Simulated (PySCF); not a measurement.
**C3H9AlN2Si: density, localisation and related maps**

| atom | x (Å) | y (Å) | z (Å) |
| --- | --- | --- | --- |
| C | -2.6189 | -0.0169 | 1.7132 |
| N | -2.0183 | -0.4387 | 0.4931 |
| C | -0.8167 | -0.1367 | 0.2569 |
| Al | 0.3513 | 0.9227 | 1.5954 |
| N | 1.7528 | 0.7344 | 0.2569 |
| C | 2.0438 | 0.2069 | -0.7331 |
| Si | 2.2678 | -0.7441 | -2.3271 |
| H | -1.9068 | 0.5483 | 2.3461 |
| H | -2.9717 | -0.8960 | 2.2548 |
| H | -3.4827 | 0.6093 | 1.4850 |
| H | -0.4529 | -0.5201 | -0.7172 |
| H | 0.8427 | 0.1310 | 2.8486 |
| H | 0.0413 | 2.4398 | 1.7730 |
| H | 2.0120 | -2.1371 | -1.9770 |
| H | 1.3002 | -0.1728 | -3.2577 |
| H | 3.6488 | -0.5210 | -2.7549 |

Geometry: GFN2-xTB.

Theory: PBE0/pcSseg-1, SCF density, gas phase, non-relativistic (PySCF).

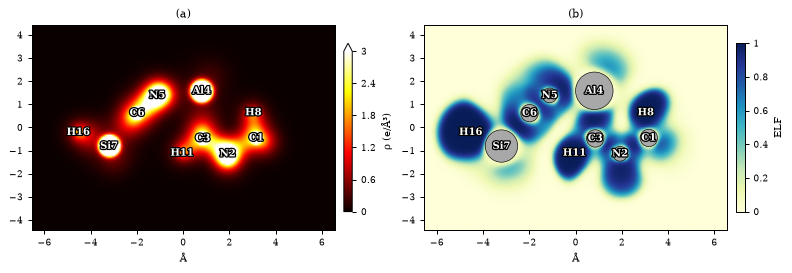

Figure 1. (a) total electron density; (b) ELF on the plane of atoms C6, Si7 and H16. Grey discs cover the atomic cores in the ELF map.

### Read the bonding off the picture.

The plane passes through C, N, Al, Si and H nuclei.
C–N (1.16 Å): ρ at the midpoint is about 3.5 e/Å³; the ELF peaks at about 0.85 between the atoms (a short, multiple covalent bond).
C–Si (1.87 Å): the density is about 0.87 e/Å³ at the midpoint; the ELF peaks at about 1 between the atoms (localised, covalent bonding).
Al–N (1.95 Å): ρ at the midpoint is about 0.5 e/Å³; the ELF peaks at about 0.95 in the valence shell of N, 0.7 Å from its nucleus, and is about 0.60 at the midpoint.
C–Al (2.07 Å): the density is about 0.6 e/Å³ at the midpoint; the ELF peaks at about 1 between the atoms; a shared but strongly polarised pair.
C–H (1.11 Å): ρ at the midpoint is about 1.9 e/Å³; the ELF climbs to about 1 towards the hydrogen, as it does in any bond to H (a covalent bond by its length).
The ELF also peaks beside N2, away from the bonds: lone-pair regions.

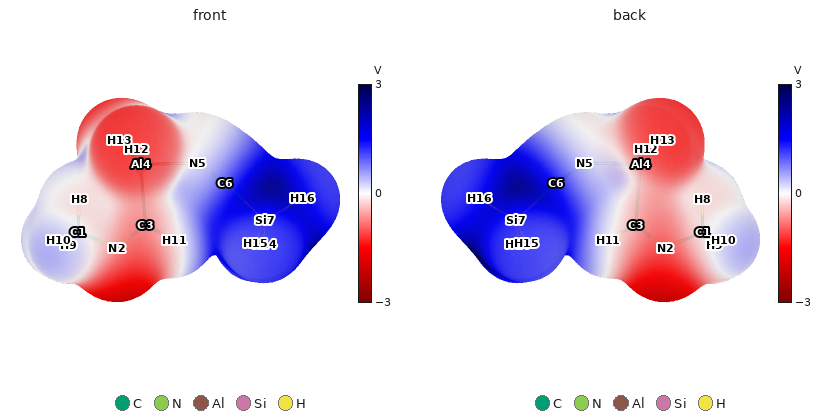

Figure 2. The electrostatic potential painted on the density surface at 0.002 e/bohr³, seen from the front and from behind; the colour scale runs from red (negative) to blue (positive).

### Which sites attract a positive test charge, and which a negative one?

A positive charge is drawn to the negative regions and a negative charge to the positive ones. The most negative region (about −2.0 V) lies over N2, the most positive (about +2.8 V) over Si7. N2 is a likely acceptor of a hydrogen bond.

### What dipole moment does the calculation give?

Its dipole moment is 6.19 D.

Time and hardware: the PBE0/pcSseg-1 NMR shielding run behind this (16 atoms in its input) took 66 s of wall time on one thread of Arm Neoverse N1, with a peak memory of 0.82 GiB. The host was shared with other jobs.
